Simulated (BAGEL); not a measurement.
# CH5BFN (SMILES CB(N)F) at HF/3-21G (density fitting with qzvpp-jkfit)

What is the vertical ionisation energy of CH5BFN at HF/3-21G (density fitting with qzvpp-jkfit)? 

The results are computed with BAGEL 1.2.2.

30 further runs of the same task are left out: 30 set aside as unsound or not needed.

## 1. The system as given

CH5BFN: 9 atoms, total charge 0, spin state singlet. As SMILES, `CB(N)F`. The shape is that of a PBE0-D4/def2-TZVP optimisation.

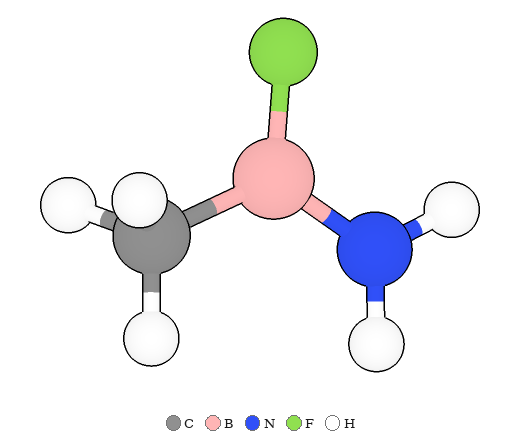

The structure, seen from a chosen angle (carbon grey, boron pink, nitrogen blue, fluorine green, hydrogen white).

## 2. The energy at HF/3-21G (density fitting with qzvpp-jkfit)

File input.json:

```json
{ "bagel" : [

{
  "title" : "molecule",
  "basis" : "3-21g",
  "df_basis" : "qzvpp-jkfit",
  "angstrom" : true,
  "geometry" : [
    { "atom" : "C", "xyz" : [      -0.428400,       0.964700,      -0.539000 ] },
    { "atom" : "B", "xyz" : [       0.098200,      -0.482300,      -0.251400 ] },
    { "atom" : "N", "xyz" : [       0.546200,      -0.928100,       0.993800 ] },
    { "atom" : "F", "xyz" : [       0.128500,      -1.370900,      -1.263800 ] },
    { "atom" : "H", "xyz" : [       0.176600,       1.438400,      -1.318100 ] },
    { "atom" : "H", "xyz" : [      -0.424000,       1.616300,       0.336600 ] },
    { "atom" : "H", "xyz" : [      -1.450400,       0.924300,      -0.928000 ] },
    { "atom" : "H", "xyz" : [       0.878700,      -1.865200,       1.143700 ] },
    { "atom" : "H", "xyz" : [       0.563100,      -0.343500,       1.809000 ] }
  ]
},

{
  "title" : "hf"
},

{
  "title" : "print",
  "file" : "orbitals.molden",
  "orbitals" : true
}

]}
```

Run with:

```
$ BAGEL_NUM_THREADS=1 BAGEL input.json > input.out
```

Output:

```text
* using 1 threads per process

  ===============================================================
  ===============================================================

  *** Geometry ***

  { "atom" : "C", "xyz" : [     -0.809559,      1.823019,     -1.018562 ] },
  { "atom" : "B", "xyz" : [      0.185571,     -0.911415,     -0.475077 ] },
  { "atom" : "N", "xyz" : [      1.032168,     -1.753855,      1.878010 ] },
  { "atom" : "F", "xyz" : [      0.242830,     -2.590626,     -2.388236 ] },
  { "atom" : "H", "xyz" : [      0.333726,      2.718182,     -2.490848 ] },
  { "atom" : "H", "xyz" : [     -0.801244,      3.054364,      0.636082 ] },
  { "atom" : "H", "xyz" : [     -2.740859,      1.746674,     -1.753666 ] },
  { "atom" : "H", "xyz" : [      1.660502,     -3.524717,      2.161280 ] },
  { "atom" : "H", "xyz" : [      1.064105,     -0.649121,      3.418515 ] },

  Number of auxiliary basis functions:      394

  Since a DF basis is specified, we compute 2- and 3-index integrals:
    o Being stored without compression. Storage requirement is 0.007 GB

  Number of basis functions:       46
  Number of electrons      :       32

    * METHOD: MOLECULE                             0.16

  *** RHF ***

  === Nuclear Repulsion ===
   113.1100331568

      * DIIS with orbital gradients will be used.

  === RHF iteration (3-21g) ===
      0       -218.15236768          0.03074595           0.02
      1       -218.26977865          0.01424177           0.02
      2       -218.29620293          0.00169979           0.02
      3       -218.29689138          0.00045362           0.02
      4       -218.29693020          0.00008224           0.02
      5       -218.29693209          0.00002452           0.02
      6       -218.29693222          0.00001202           0.02
      7       -218.29693226          0.00000210           0.02
      8       -218.29693226          0.00000062           0.02
      9       -218.29693226          0.00000027           0.02
     10       -218.29693226          0.00000008           0.02
     11       -218.29693226          0.00000003           0.02
     12       -218.29693226          0.00000001           0.02
    * SCF iteration converged.

    * Permanent dipole moment:
           (   -0.156107,    -0.227321,    -0.920630) a.u.

    * METHOD: HF                                   0.31

    * METHOD: PRINT                                0.00

  ===============================================================
```

Run time: 1.4 s. Hardware: 1 thread of Intel Xeon Platinum 8488C (Sapphire Rapids), shared host; peak memory 0.08 GiB.

## 3. The doublet cation

File input.json:

```json
{ "bagel": [

{
  "title": "molecule",
  "basis": "3-21g",
  "df_basis": "qzvpp-jkfit",
  "angstrom": true,
  "geometry": [
    { "atom": "C", "xyz": [      -0.428400,       0.964700,      -0.539000 ] },
    { "atom": "B", "xyz": [       0.098200,      -0.482300,      -0.251400 ] },
    { "atom": "N", "xyz": [       0.546200,      -0.928100,       0.993800 ] },
    { "atom": "F", "xyz": [       0.128500,      -1.370900,      -1.263800 ] },
    { "atom": "H", "xyz": [       0.176600,       1.438400,      -1.318100 ] },
    { "atom": "H", "xyz": [      -0.424000,       1.616300,       0.336600 ] },
    { "atom": "H", "xyz": [      -1.450400,       0.924300,      -0.928000 ] },
    { "atom": "H", "xyz": [       0.878700,      -1.865200,       1.143700 ] },
    { "atom": "H", "xyz": [       0.563100,      -0.343500,       1.809000 ] }
  ]
},

{
  "title": "uhf",
  "charge": 1,
  "nopen": 1
},

{
  "title": "print",
  "file": "orbitals.molden",
  "orbitals": true
}

]}
```

Run with:

```
$ BAGEL_NUM_THREADS=1 BAGEL input.json > input.out
```

Output:

```text
* using 1 threads per process

  ===============================================================
  ===============================================================

  *** Geometry ***

  { "atom" : "C", "xyz" : [     -0.809559,      1.823019,     -1.018562 ] },
  { "atom" : "B", "xyz" : [      0.185571,     -0.911415,     -0.475077 ] },
  { "atom" : "N", "xyz" : [      1.032168,     -1.753855,      1.878010 ] },
  { "atom" : "F", "xyz" : [      0.242830,     -2.590626,     -2.388236 ] },
  { "atom" : "H", "xyz" : [      0.333726,      2.718182,     -2.490848 ] },
  { "atom" : "H", "xyz" : [     -0.801244,      3.054364,      0.636082 ] },
  { "atom" : "H", "xyz" : [     -2.740859,      1.746674,     -1.753666 ] },
  { "atom" : "H", "xyz" : [      1.660502,     -3.524717,      2.161280 ] },
  { "atom" : "H", "xyz" : [      1.064105,     -0.649121,      3.418515 ] },

  Number of auxiliary basis functions:      394

  Since a DF basis is specified, we compute 2- and 3-index integrals:
    o Being stored without compression. Storage requirement is 0.007 GB

  Number of basis functions:       46
  Number of electrons      :       32

    * METHOD: MOLECULE                             0.11

  *** Open-shell HF ***

  === Nuclear Repulsion ===
   113.1100331568

      * DIIS with orbital gradients will be used.

  === UHF iteration (3-21g) ===
      0       -217.81429310          0.05114457           0.04
      1       -217.91863046          0.02894725           0.04
      2       -217.93874800          0.01724037           0.03
      3       -217.94871647          0.00136508           0.04
      4       -217.94909569          0.00050013           0.04
      5       -217.94915439          0.00014612           0.04
      6       -217.94917694          0.00002111           0.04
      7       -217.94917946          0.00000779           0.04
      8       -217.94918021          0.00000397           0.04
      9       -217.94918044          0.00000166           0.04
     10       -217.94918048          0.00000044           0.04
     11       -217.94918048          0.00000015           0.04
     12       -217.94918048          0.00000006           0.04
     13       -217.94918048          0.00000003           0.03
     14       -217.94918048          0.00000002           0.04
     15       -217.94918048          0.00000001           0.04
     16       -217.94918048          0.00000001           0.04
    * SCF iteration converged.

    * S^2 (UHF) is 0.7572

    * Permanent dipole moment:
           (   -0.708992,     0.270025,    -2.525060) a.u.

    * METHOD: UHF                                  0.71

    * METHOD: PRINT                                0.00

  ===============================================================
```

Wall time 1.6 s (1 thread of Intel Xeon Platinum 8488C (Sapphire Rapids), shared host); peak memory 0.08 GiB.

## 4. What came out

At HF/3-21G (density fitting with qzvpp-jkfit):

```
                                          quantity          value
                      singlet CH5BFN: total energy  -218.29693 Eh
                     singlet CH5BFN: dipole moment         2.44 D
                       singlet CH5BFN: HOMO energy      -11.59 eV
                       singlet CH5BFN: LUMO energy        6.16 eV
                     singlet CH5BFN: HOMO–LUMO gap       17.75 eV
                      doublet cation: total energy  -217.94918 Eh
                              doublet cation: ⟨S²⟩          0.757
vertical ionisation energy (to the doublet cation)       9.463 eV
```

In words: The vertical ionisation energy comes to 9.46 eV (913 kJ/mol). The negative HOMO energy of the first species, 11.59 eV, lies 2.13 eV above that difference.
